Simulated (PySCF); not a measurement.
## Electronic structure of C6H9BO (SMILES CB(C)CC#CC=O) in real space

```yaml
atoms:
  - { symbol: C, position_ang: [-1.4061, -0.8671, 0.0166] }
  - { symbol: B, position_ang: [-0.6901, 0.2014, 0.9173] }
  - { symbol: C, position_ang: [-1.2496, 0.5891, 2.3352] }
  - { symbol: C, position_ang: [0.6332, 0.9291, 0.3993] }
  - { symbol: C, position_ang: [1.2048, 0.3707, -0.7935] }
  - { symbol: C, position_ang: [1.6512, -0.1201, -1.8027] }
  - { symbol: C, position_ang: [2.1983, -0.7072, -2.9725] }
  - { symbol: O, position_ang: [3.0582, -1.5523, -3.0038] }
  - { symbol: H, position_ang: [-1.7436, -0.4088, -0.9136] }
  - { symbol: H, position_ang: [-2.2666, -1.3421, 0.4807] }
  - { symbol: H, position_ang: [-0.7113, -1.6495, -0.2880] }
  - { symbol: H, position_ang: [-2.3239, 0.7647, 2.3128] }
  - { symbol: H, position_ang: [-0.7762, 1.4557, 2.7910] }
  - { symbol: H, position_ang: [-1.1056, -0.2512, 3.0157] }
  - { symbol: H, position_ang: [0.3837, 1.9792, 0.2124] }
  - { symbol: H, position_ang: [1.3914, 0.9272, 1.1879] }
  - { symbol: H, position_ang: [1.7452, -0.3069, -3.9047] }
```

Geometry: GFN2-xTB.

The calculation used PySCF 2.14.0, B3LYP/def2-SVPD, SCF density, gas phase.

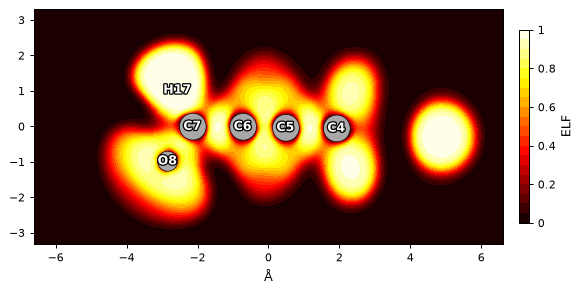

Figure 1. ELF on the plane of atoms C6, C7 and H17. Grey discs cover the atomic cores.

> Read the bonding off the picture.

The plane passes through C, O and H nuclei. C–O (1.21 Å): the ELF peaks at about 0.85 between the atoms; a short, multiple covalent bond. C–C (1.21 Å): the ELF peaks at about 0.85 between the atoms (a multiple bond). C–H (1.11 Å): the ELF climbs to about 1 towards the hydrogen, as it does in any bond to H; an ordinary covalent bond to hydrogen. The ELF also peaks beside O8, away from the bonds: lone-pair regions.

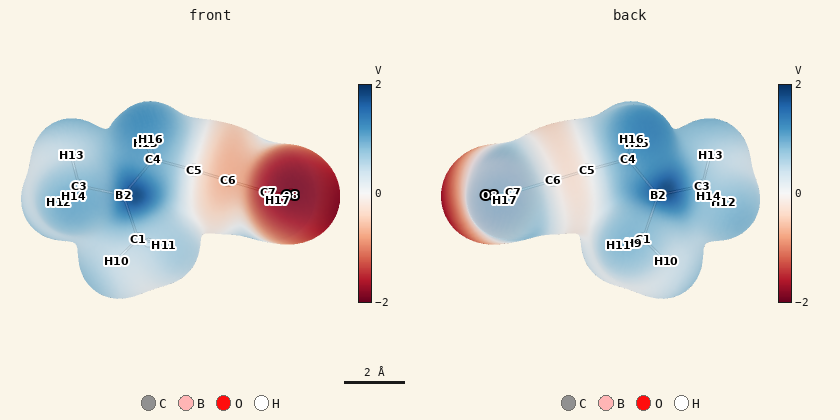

Figure 2. The molecular electrostatic potential painted on the density surface at 0.002 e/bohr³, seen from the front and from behind; the colour scale runs from red (negative) to blue (positive).

> Describe the electrostatic potential map.

The most negative region (about −1.8 V, or −42 kcal/mol for a unit charge) lies over O8, the most positive (about +1.7 V, or +39 kcal/mol for a unit charge) over B2. O8 is a likely acceptor of a hydrogen bond.

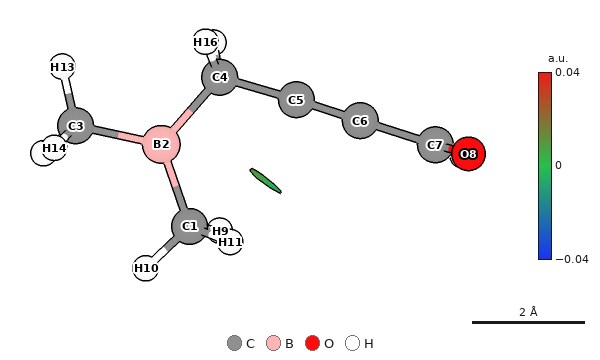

Figure 3. Non-covalent interaction (NCI) plot: the surface where the reduced density gradient is 0.5, for densities under 0.05 a.u., coloured by sign(λ₂)ρ; seen at a tilt.

> What holds or crowds the atoms apart from the covalent bonds?

Between H11 and C1 on one side and C5 and C6 on the other: a weak contact (green).

Cost: the TDDFT B3LYP/def2-SVPD run behind this (17 atoms in its input) needed 1.8 min on one thread of Arm Neoverse N1, with a peak memory of 1 GiB. The host was shared, so the time is rough.
